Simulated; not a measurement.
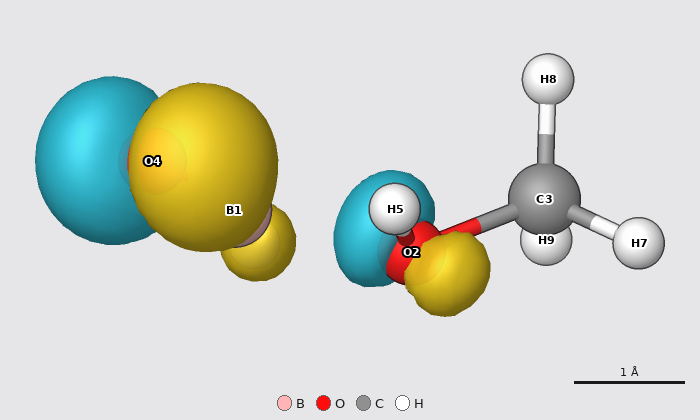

The picture shows: BHO···CH$_{4}$O. The HOMO at ±0.2 Å⁻³ᐟ² (yellow and cyan are the two phases), seen from one side.

The product side of a reaction path; geometry: PBE0-D4/def2-TZVP.

Method: RKS PBE0-D4/def2-TZVPP.

```xyz
9

B    -1.5602    0.2490    0.5079
O     0.2510    0.4327    0.4272
C     1.0462   -0.4376   -0.3774
O    -2.0809    1.3410    0.3017
H     0.2791    1.3441    0.1057
H    -1.6637   -0.9136    0.7368
H     2.1040   -0.2173   -0.2288
H     0.7857   -0.3473   -1.4341
H     0.8387   -1.4510   -0.0390
```

Describe this orbital and give its energy.

By Hirshfeld shares it lies mainly on O4 (about 65 %), O2 (about 15 %) and B1 (about 15 %). Its energy is −7.79 eV.

Time and hardware: the PBE0-D4/def2-TZVPP run behind this (9 atoms in its input) needed 2.7 s of wall time on 2 threads of Intel Xeon Platinum 8175M. The host was shared, so the time is rough. The program was a development build.
